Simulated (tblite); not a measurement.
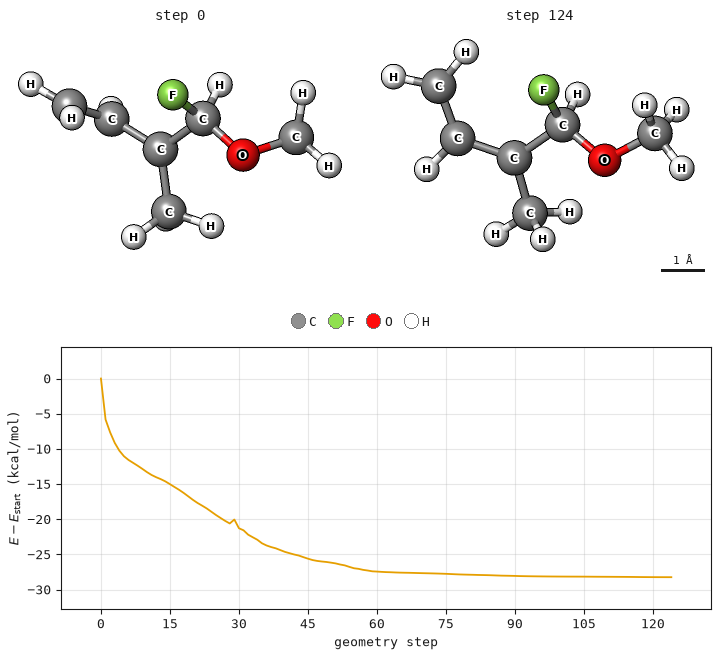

First and last geometry of a relaxation of C6H10FO (charge +1), with the history of the run. Style: ball-and-stick. Shown at a tilt.

Theory: GFN2-xTB geometry optimisation, gas phase in tblite 0.8.0. 

What do the curves and the structures tell?

It converged. The atom that moves furthest after the best rigid fit is an H atom (2.10 Å). Largest moves by element: H 2.10 Å, C 0.72 Å, O 0.50 Å, F 0.48 Å. Near-neighbour distances that change, for instance: C–C 1.487 → 1.410 Å, C–C 1.486 → 1.443 Å, C–H 1.126 → 1.086 Å, C–O 1.394 → 1.432 Å. Among the angles between lasting bonds that change: C–C–C 114.8° → 126.7°, H–C–H 112.8° → 101.2°, C–C–H 105.0° → 114.2°. Among other motions, groups turn about C–C by about 85°, C–O by about 60°, C–C by about 40°. Over 124 geometry steps the energy falls by 28.2 kcal/mol. The run took 0.77 s on 1 thread of Arm Neoverse V1 (shared host).
